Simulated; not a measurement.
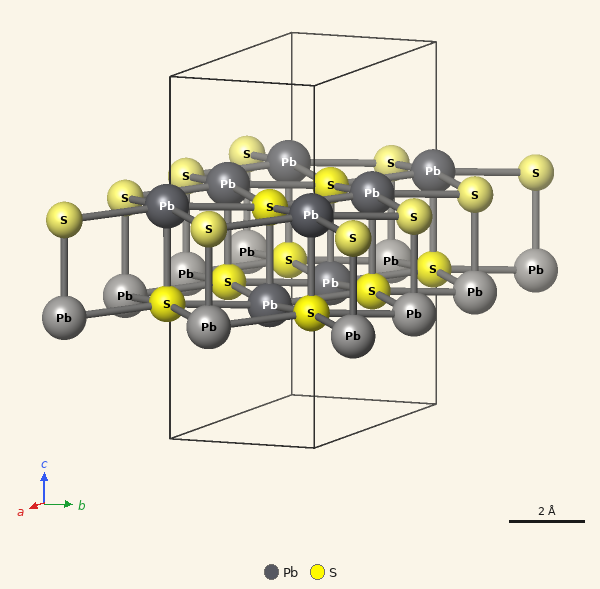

**Figure 1.** The structure (ball-and-stick view of the 2 × 1 repeat of the cell, with the vacuum cut short, seen slightly off an axis; neighbours outside the cell are drawn fainter).

# Single-point calculation of PbS

The run: single-point calculation of PbS (slab, 4 atoms in the cell). Method and program: DFT, HSE06, plane waves, PAW (unnamed code).

The run did not end well. The geometry comes from this level: r2SCAN. It belongs to a series of runs on one base structure; here: scf.occupations = gaussian 0.5.

## Input file
```yaml
crystal:
  lattice:
    - [4.2169524695, 0.0, 0.0]
    - [0.0, 4.2158818246, 0.0]
    - [0.0, 0.0, 28.8670375036]
  atoms:
    - { symbol: Pb, position: [0.0511198776, 0.0, 0.3786676963] }
    - { symbol: S, position: [0.5488801224, 0.5, 0.3716141911] }
    - { symbol: Pb, position: [0.5511198776, 0.5, 0.2795224625] }
    - { symbol: S, position: [0.0488801224, 0.0, 0.2865759677] }
  periodic: [true, true, false]
kpoints:
  mp_grid: { grid: [4, 4, 1] }
hamiltonian:
  xc: hse06
scf:
  occupations: { method: gaussian, width: 0.5 }
  n_extra_bands: 5
output:
  forces: true
  stress: true
  eigenvalues: true
```

Launch command:
```bash
dft run input.yaml --threads 4 --pin off --max-ram 4608MiB --backend cpu --events-out ev --progress --plain --runs-dir out
```

## What the program printed
```
Warning: output.stress: scf.convergence.dr2_threshold = 1e-7 eV (the SCF's general default) is looser than the 4e-10 eV advised for a printed stress (1e-10 eV for each atom of the cell: 4). What an SCF threshold leaves in a stress goes as its square root, and in the free energy as the threshold itself, and one threshold admits the most on a small cell: of the crystals measured, under no hybrid functional and no lock of the moments, on runs that ended without the residual-converged pass, on stresses that held no estimate of that error, the worst erred by over 100 MPa in a component at 1e-7 eV an atom and by under 5 at 1e-10. Set scf.convergence.dr2_threshold to 4e-10 eV or tighter. The threshold is an SCF's pass mark: one that does not reach it within its budget of iterations ends unconverged, or closes short of it on a stop that the run arms, and scf.convergence.dr2_threshold's page says what that costs each kind of run
Warning: output.stress: scf.exx.energy_threshold = 1e-6 eV is looser than the 4e-8 eV advised for a stress under a hybrid functional (1e-8 eV for each atom of the cell: 4). Every SCF of the exchange loop can meet its threshold on dr2 while the loop round them stops early: no threshold on dr2 bounds what that leaves in the stress. Set scf.exx.energy_threshold to 4e-8 eV or tighter. The threshold is the loop's pass mark: a loop that does not reach it within its budget of cycles ends unconverged, and scf.exx.energy_threshold's page has the law
scf.n_extra_bands = 5 over 20 filled bands (N_el = 40.0): the run solves 25 bands
Engine: dft, aarch64-unknown-linux-gnu
Pseudopotentials: kind: paw
Pseudopotential: Pb, paw, valence charge 14, recommended cutoff 420 eV (normal), Pb.paw
Pseudopotential: S, paw, valence charge 6, recommended cutoff 420 eV (normal), S.paw
Functional definition: HSE06
  parameter a = 0.25
  parameter omega = 0.11/bohr
  exchange = pbe_x - a*pbe_x_sr(omega) + a*exact_x_sr(omega)
  correlation = pbe_c
Crystal: 4 atoms, lattice volume = 513.203 Å³
Basis set: ecut = 420 eV, 9933 PW (Γ), exchange–correlation on 60×60×400 points (8 copies of the dense FFT grid, shifted against one another)
Bands: 25, of which v1, the nominal top of the filled ones, is band 20 counted from 1 (19 counted from 0)
Symmetry: 4 space group operations
Space group: Pmn21 (ITA 31), of the structure as read, at distance tolerance 8.0e-5 Å
k-points: 9 of 16 (time reversal used)
Non-local potential: Pb, projectors of the file, l = 0: 2, l = 1: 2, l = 2: 2, l = 3: 2
Non-local potential: S, projectors of the file, l = 0: 2, l = 1: 2, l = 2: 2
PAW form: soft (Blöchl's): semilocal exchange-correlation on the pseudo side does not see the compensation charge
PAW frozen core: Pb, regenerated for the run's functional, and the local potential with it (the file was generated under x = pbe(κ = 0.804, μ = 0.2195149727645171), c = pbe(β = 0.06672455060314922))
PAW frozen core: S, regenerated for the run's functional, and the local potential with it (the file was generated under x = pbe(κ = 0.804, μ = 0.2195149727645171), c = pbe(β = 0.06672455060314922))
PAW one-centre angular grid: Pb, 590 points (default); XC on 64 Gauss nodes
PAW one-centre angular grid: S, 110 points (default); XC on 64 Gauss nodes
Initial density: superposition of atomic densities (neutral atoms: chi_scale 0, normalization atom), corrected by the library's trained network
Initial wavefunctions: pseudopotential atomic-orbital guess
Functional: x = pbe(κ = 0.804, μ = 0.2195149727645171), c = pbe(β = 0.06672455060314922), warm-up for x = pbe(κ = 0.804, μ = 0.2195149727645171) + 0.25 (exact − pbe) at short range (hse, ω = 0.20786987370883472 Å⁻¹), c = pbe(β = 0.06672455060314922); HSE06 as pw.x's `hse` composes it (authors' and Libxc's form: `xc: wpbeh`)
SCF iter   1: F=—  HF=-25618.905697 eV  |F-HF|=—  |Δ(HF+E_count)|=         —  Δρ=6.63e-4  dr2=1.23e-2  ethr=1.77e-3  ⟨swp⟩=11.1  Hψ=1057  notcnv=0
preconditioner: auto → none  [insulator: Δε(μ)=2.200 eV  Ē_g=14.152 eV  σ=0.500 eV  W_gap=1.00  n_scr=52 (ndim 8)  ℏωp=10.4 eV  f_vac=0.753  D(μ)=0.01/eV (n_scr^D=0)]
SCF iter   2: F=—  HF=-25618.907017 eV  |F-HF|=—  |Δ(HF+E_count)|=   1.32e-3  Δρ=5.02e-4  dr2=2.68e-3  ethr=3.07e-5  ⟨swp⟩=4.8  Hψ=637  notcnv=0
SCF iter   3: F=—  HF=-25618.906782 eV  |F-HF|=—  |Δ(HF+E_count)|=   2.35e-4  Δρ=1.76e-4  dr2=6.14e-4  ethr=6.71e-6  ⟨swp⟩=4.8  Hψ=567  notcnv=0
iter 4 solved again at ethr=7.74e-8 eV; its pass at ethr=1.54e-6 eV (dr2=3.09e-5 eV) is discarded
SCF iter   4: F=-25618.906833 eV  HF=-25618.906784 eV  |F-HF|=4.98e-5  |Δ(HF+E_count)|=   1.66e-6  Δρ=6.59e-5  dr2=2.85e-5  ethr=7.74e-8  ⟨swp⟩=5.3  Hψ=1061  notcnv=0
SCF 1 stopped early in 4 iterations: F = -25618.906833 eV  dr2 = 2.85e-5
  greatest PAW one-centre occupation: 0.981 electrons in one spin orbital (limit 2), on the Pb atom at site 2 (counted from 0), in its partial waves of l = 2
Initial density: handed on by an earlier stage of this run
Initial wavefunctions: those handed on with the density
Functional: x = pbe(κ = 0.804, μ = 0.2195149727645171) + 0.25 (exact − pbe) at short range (hse, ω = 0.20786987370883472 Å⁻¹), c = pbe(β = 0.06672455060314922); HSE06 as pw.x's `hse` composes it (authors' and Libxc's form: `xc: wpbeh`)
Exchange kernel: α = 0.2500, screened, ω = 0.2079 Å⁻¹, Wigner–Seitz truncation, v(0) = 1041.5649 eV·Å³, q-mesh 4×4×1, nearest image of the exchange supercell L = 16.86 Å, pair-density grid 30×30×200, without the augmentation charges, whose exchange is taken in its separable form by FFT convolution over the k-point mesh (the finest that the files' search goes to), smooth part of the exact exchange by density-matrix convolution
Frozen-core exchange: fock
SCF iter   1: F=—  HF=-25627.203506 eV  |F-HF|=—  |Δ(HF+E_count)|=         —  Δρ=2.67e-3  dr2=2.96e-2  ethr=7.11e-7  ⟨swp⟩=15.7  Hψ=1439  notcnv=1
preconditioner: auto → none  [insulator: Δε(μ)=2.771 eV  Ē_g=15.918 eV  σ=0.500 eV  W_gap=1.00  n_scr=52 (ndim 8)  ℏωp=10.4 eV  f_vac=0.754  D(μ)=0.00/eV (n_scr^D=0)]
SCF iter   2: F=—  HF=-25627.194292 eV  |F-HF|=—  |Δ(HF+E_count)|=   9.21e-3  Δρ=9.40e-4  dr2=4.23e-3  ethr=7.11e-7  ⟨swp⟩=5.1  Hψ=825  notcnv=0
SCF iter   3: F=—  HF=-25627.204382 eV  |F-HF|=—  |Δ(HF+E_count)|=   1.01e-2  Δρ=5.22e-4  dr2=2.01e-3  ethr=7.11e-7  ⟨swp⟩=5.3  Hψ=744  notcnv=0  defer=1
SCF iter   4: F=—  HF=-25627.203824 eV  |F-HF|=—  |Δ(HF+E_count)|=   5.58e-4  Δρ=1.19e-4  dr2=1.82e-4  ethr=7.11e-7  ⟨swp⟩=5.1  Hψ=688  notcnv=0  defer=1
SCF iter   5: F=—  HF=-25627.203961 eV  |F-HF|=—  |Δ(HF+E_count)|=   1.37e-4  Δρ=7.52e-5  dr2=3.72e-5  ethr=3.95e-7  ⟨swp⟩=4.7  Hψ=522  notcnv=0  defer=1
SCF iter   6: F=—  HF=-25627.203954 eV  |F-HF|=—  |Δ(HF+E_count)|=   6.90e-6  Δρ=2.22e-5  dr2=5.86e-6  ethr=7.88e-8  ⟨swp⟩=3.8  Hψ=482  notcnv=0  defer=5
SCF iter   7: F=-25627.203967 eV  HF=-25627.203969 eV  |F-HF|=2.63e-6  |Δ(HF+E_count)|=   1.54e-5  Δρ=1.62e-5  dr2=3.31e-6  ethr=6.56e-9  ⟨swp⟩=5.7  Hψ=667  notcnv=0  defer=4
SCF 2 stopped early in 7 iterations: F = -25627.203967 eV  dr2 = 3.31e-6
  Residual-converged pass: ⟨swp⟩=5.0  Hψ=778  notcnv=0  max |occ|·‖R‖ = 6.4e-6 eV (tolerance 6.7e-6 eV)  dr2=3.39e-6  dr2_onsite=7.63e-8  max |Δocc| = 1.7e-10
  greatest PAW one-centre occupation: 0.982 electrons in one spin orbital (limit 2), on the Pb atom at site 0 (counted from 0), in its partial waves of l = 2
hybrid outer 1: dexx = +1.200e-2 eV, tail = 3.42e-5 eV
Exchange kernel: α = 0.2500, screened, ω = 0.2079 Å⁻¹, Wigner–Seitz truncation, v(0) = 1041.5649 eV·Å³, q-mesh 4×4×1, nearest image of the exchange supercell L = 16.86 Å, pair-density grid 30×30×200, without the augmentation charges, whose exchange is taken in its separable form by FFT convolution over the k-point mesh (the finest that the files' search goes to), smooth part of the exact exchange by density-matrix convolution
Frozen-core exchange: fock
SCF iter   1: F=—  HF=-25627.203674 eV  |F-HF|=—  |Δ(HF+E_count)|=         —  Δρ=1.36e-5  dr2=7.90e-7  ethr=4.27e-7  ⟨swp⟩=6.4  Hψ=538  notcnv=0
preconditioner: auto → none  [insulator: Δε(μ)=2.753 eV  Ē_g=15.881 eV  σ=0.500 eV  W_gap=1.00  n_scr=52 (ndim 8)  ℏωp=10.4 eV  f_vac=0.755  D(μ)=0.00/eV (n_scr^D=0)]
SCF iter   2: F=—  HF=-25627.203676 eV  |F-HF|=—  |Δ(HF+E_count)|=   1.62e-6  Δρ=8.00e-6  dr2=5.84e-7  ethr=1.66e-9  ⟨swp⟩=5.3  Hψ=750  notcnv=0  defer=1
SCF iter   3: F=—  HF=-25627.203676 eV  |F-HF|=—  |Δ(HF+E_count)|=   1.50e-7  Δρ=2.71e-6  dr2=2.34e-8  ethr=1.34e-9  ⟨swp⟩=3.7  Hψ=473  notcnv=0
SCF iter   4: F=—  HF=-25627.203676 eV  |F-HF|=—  |Δ(HF+E_count)|=   7.31e-8  Δρ=1.34e-6  dr2=1.13e-8  ethr=4.01e-11  ⟨swp⟩=5.8  Hψ=808  notcnv=0  defer=2
SCF iter   5: F=-25627.203676 eV  HF=-25627.203676 eV  |F-HF|=2.26e-10  |Δ(HF+E_count)|=   2.20e-9  Δρ=1.92e-7  dr2=3.98e-10  ethr=2.73e-11  ⟨swp⟩=4.1  Hψ=517  notcnv=0
SCF 3 converged in 5 iterations: F = -25627.203676 eV  dr2 = 3.98e-10
  Residual-converged pass: ⟨swp⟩=5.0  Hψ=781  notcnv=0  max |occ|·‖R‖ = 5.5e-7 eV (tolerance 6.3e-7 eV)  dr2=4.48e-10  dr2_onsite=2.53e-11  max |Δocc| = 6.1e-13
  greatest PAW one-centre occupation: 0.982 electrons in one spin orbital (limit 2), on the Pb atom at site 2 (counted from 0), in its partial waves of l = 2
hybrid outer 2: dexx = +7.494e-7 eV, tail = 1.07e-8 eV, Δε = 2.39e-3 eV (about 5.44e-5 eV left of the loop's levels), ΔF = 1.08e-2 eV/Å (tail 1.13e-3)
Exchange kernel: α = 0.2500, screened, ω = 0.2079 Å⁻¹, Wigner–Seitz truncation, v(0) = 1041.5649 eV·Å³, q-mesh 4×4×1, nearest image of the exchange supercell L = 16.86 Å, pair-density grid 30×30×200, without the augmentation charges, whose exchange is taken in its separable form by FFT convolution over the k-point mesh (the finest that the files' search goes to), smooth part of the exact exchange by density-matrix convolution
Frozen-core exchange: fock
SCF iter   1: F=—  HF=-25627.203676 eV  |F-HF|=—  |Δ(HF+E_count)|=         —  Δρ=4.31e-7  dr2=7.86e-10  ethr=1.34e-10  ⟨swp⟩=9.9  Hψ=647  notcnv=0
```

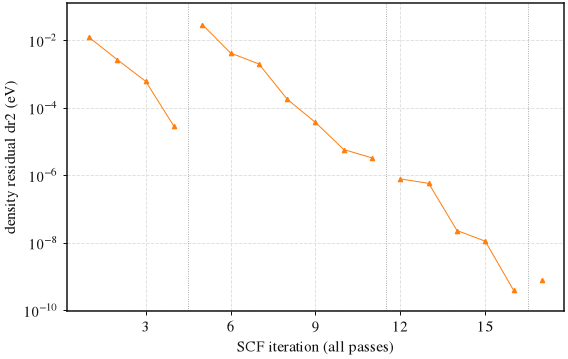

**Figure 2.** Convergence of the self-consistent field: density residual dr2 against the SCF iteration. The run starts with a semilocal functional; after that each stretch between dotted lines is one SCF of the hybrid functional between two exact rebuilds of the exchange operator by the outer loop. Early passes are stopped at a loose threshold. The passes take 4, 7, 5 and 1 iterations.

```
Step cancelled. What follows is not a result of the run: it is the report of the last solve that finished, which converged after 5 SCF iterations.
Free energy (F): -25627.203676 eV
Frozen-core exchange: fock
Harris-Foulkes:  -25627.203676 eV  (|F-HF|=2.26e-10)
Internal energy: -25627.203598 eV  (E = F + TS)
E sigma→0 (E₀):  -25627.203637 eV
Entropy (-TS):   -0.000078 eV (-0.019 meV/atom)
Fermi energy:    -3.646410 eV
--- Per-component energies (eV) ---
  E_band       = -655.913943
  E_kinetic    = 785.589848
  E_local      = -47576.041903  (includes V_loc(G=0)·N_el)
  E_nonlocal   = 757.014887
  E_hartree    = 23278.008570
  E_xc         = -507.070816
  E_vxc        = -351.479658  (∫ρ·V_xc dr)
  E_exx        = -85.097126  (= α·E_x^exact, valence–valence)
  E_paw        = -22062.962339  (= ΣΔE_a)
  E_vpaw       = -656.820204  (= ΣTr[D̂ρ^β])
  E_aug_tail   = 0.000102  (compensation charges beyond the density's cutoff)
  E_ewald      = 19782.880302
  E_core_change = 0.475126  (= ΣΔE_core)
  E_smearing   = -0.000078  (= −TS)
  E_closure    = -0.000248  (closes the sum)
  Σ components = -25627.203676   (vs F -25627.203676, Δ=0.00e0)
The forces on the atoms of this solve lack the exact exchange's share and are left out.
The stress of this solve lacks the exact exchange's share and is left out.
--- Band table (eV; the first three rows and the last of 9) ---
  k-point 0: bands = ["-22.8003", "-22.6733", "-22.6607", "-22.6567", "-22.6465", "-22.6287", "-22.6200", "-22.6200", "-22.5791", "-22.5791", "-19.0112", "-17.3327", "-12.3906", "-10.6248", "-8.3717", "-7.7392", "-7.7370", "-6.4807", "-6.4789", "-5.1450", "-2.3058", "-0.4400"]
  k-point 1: bands = ["-22.7652", "-22.6695", "-22.6622", "-22.6561", "-22.6537", "-22.6403", "-22.6189", "-22.6064", "-22.5912", "-22.5815", "-18.6461", "-17.3246", "-13.0542", "-11.7611", "-7.9564", "-7.2125", "-7.0254", "-6.1442", "-5.4512", "-5.4293", "-1.8973", "-1.3235"]
  k-point 2: bands = ["-22.7057", "-22.7057", "-22.6751", "-22.6751", "-22.6357", "-22.6357", "-22.6048", "-22.6048", "-22.5917", "-22.5917", "-17.7983", "-17.7983", "-13.1392", "-13.1392", "-6.9544", "-6.9544", "-6.1563", "-6.1563", "-5.0604", "-5.0604", "-2.2338", "-2.2338"]
  k-point 8: bands = ["-22.7984", "-22.7984", "-22.6404", "-22.6404", "-22.6363", "-22.6363", "-22.5973", "-22.5973", "-22.5830", "-22.5830", "-17.3127", "-17.3127", "-12.0879", "-12.0879", "-9.5504", "-9.5504", "-7.9408", "-7.9408", "-6.5220", "-6.5220", "0.1012", "0.1012"]
  the weakly bound empty levels are not read free of the cell's end (exact_exchange)
End of that report.
Error: SIGTERM received: cancelled by the caller after 1 completed SCF iterations
```

## What the run reported

| quantity | value |
| --- | --- |
| outcome | stopped at the time limit |
| hardware | 4 threads of Arm Neoverse N1, 98 GiB of memory available, shared host |
| wall time | 2.6 min (CPU time 9.7 min) |
| peak memory | 2.4 GiB |

## What went wrong

Settings chosen away from the usual ones: scf.occupations = gaussian 0.5. The run was cut off by its time limit, so the output is incomplete. The program warns: the exchange loop's threshold is looser than advised for the stress; the SCF threshold is looser than advised for the printed stress.
